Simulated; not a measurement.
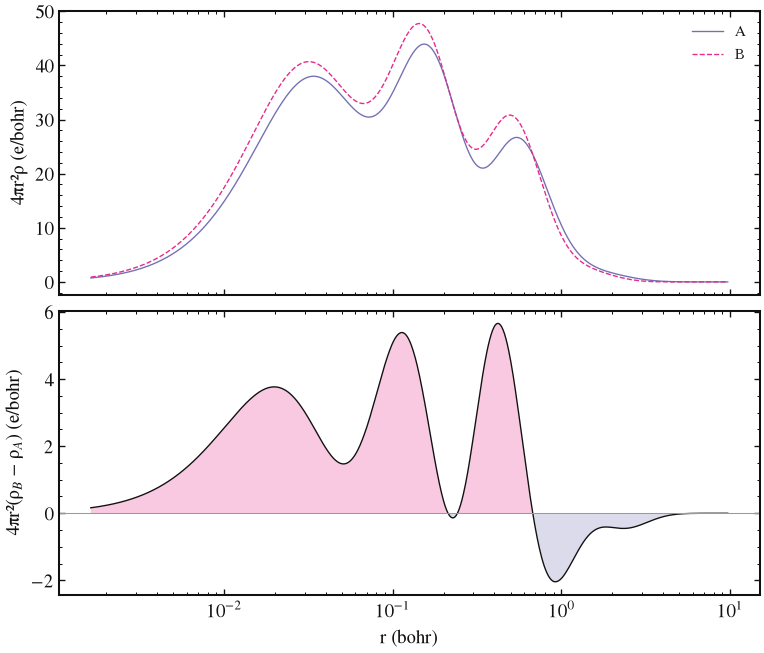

Two nuclei with the same 30 electrons, [Ar] 3d10 4s2, were computed: As³⁺; Ga⁺. The calculation used the in-house radial solver at this level: scalar-relativistic Kohn-Sham, PBE, spin-polarised, spherical densities, finite nucleus.

The plot shows both radial densities and the radial density of run B less that of run A; on the logarithmic r axis, areas aren't charges.

Question: Assign A and B and describe the change of the density.

Answer: A is Ga⁺; B is As³⁺. B holds 2.0 electrons more than A where the difference is positive (most at r = 0.42 bohr) and 2.0 electrons fewer where it is negative (most at r = 0.92 bohr), with no net change. The larger nuclear charge draws every shell in.

Of two timed runs behind this, the shorter took 3.3 s of wall time and the longer 4.3 s, on one thread (processor not recorded).
